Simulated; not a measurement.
# BrGeH5O: the cost of one run

Program: an electronic-structure code. Level of theory: RKS PBE-D4/def2-mTZVP. These are calculated values, not measurements.

### Step 1. The structure to begin with

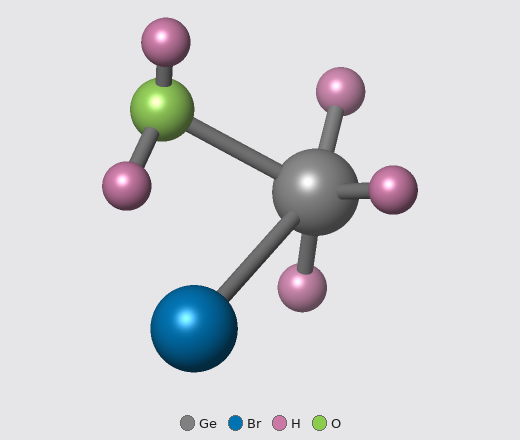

The starting structure, seen from a chosen angle (germanium grey, bromine blue, hydrogen pink, oxygen green).

Structure file:

```xyz
8

Ge   -0.7551    0.3813   -0.4076
Br    0.6345   -1.9777   -1.0268
H    -0.1075    0.8600   -1.6761
H    -1.1380    1.6151    0.3999
H    -1.9131   -0.5660   -0.3520
H     1.1556   -1.0284    0.6420
O     0.7070    0.0386    1.1633
H     1.4165    0.6771    1.2574
```

### Step 2. A restrained relaxation towards end A

Springs on the bonds that form and break draw the guess towards this end; the thresholds are loose.

Input file input.yaml:

```yaml
crystal:
  periodic: [false, false, false]
  atoms:
    - { symbol: Ge, position_ang: [-0.7551, 0.3813, -0.4076] }
    - { symbol: Br, position_ang: [0.6345, -1.9777, -1.0268] }
    - { symbol: H, position_ang: [-0.1075, 0.86, -1.6761] }
    - { symbol: H, position_ang: [-1.138, 1.6151, 0.3999] }
    - { symbol: H, position_ang: [-1.9131, -0.566, -0.352] }
    - { symbol: H, position_ang: [1.1556, -1.0284, 0.642] }
    - { symbol: O, position_ang: [0.707, 0.0386, 1.1633] }
    - { symbol: H, position_ang: [1.4165, 0.6771, 1.2574] }
basis:
  gaussian: { orbitals: def2-mTZVP }
hamiltonian:
  xc: pbe
  dispersion: d4
relax:
  f_tol: 0.15
  max_steps: 25
  restrain:
    - { distance: [0, 6], at: 3.16, k: 30.0 }
    - { distance: [5, 1], at: 2.81, k: 30.0 }
    - { distance: [0, 1], at: 2.4, k: 30.0 }
    - { distance: [5, 6], at: 0.97, k: 30.0 }
```

Launch:

```
$ dft run input.yaml --threads 2 --pin off --max-ram 3072MiB --backend cpu --events-out ev --progress --plain --runs-dir out
```

**Question.** How long does this run take on 2 threads of Arm Neoverse V2, shared host, and how much memory does it need?

About 34 s, with a peak of 0.15 GiB.
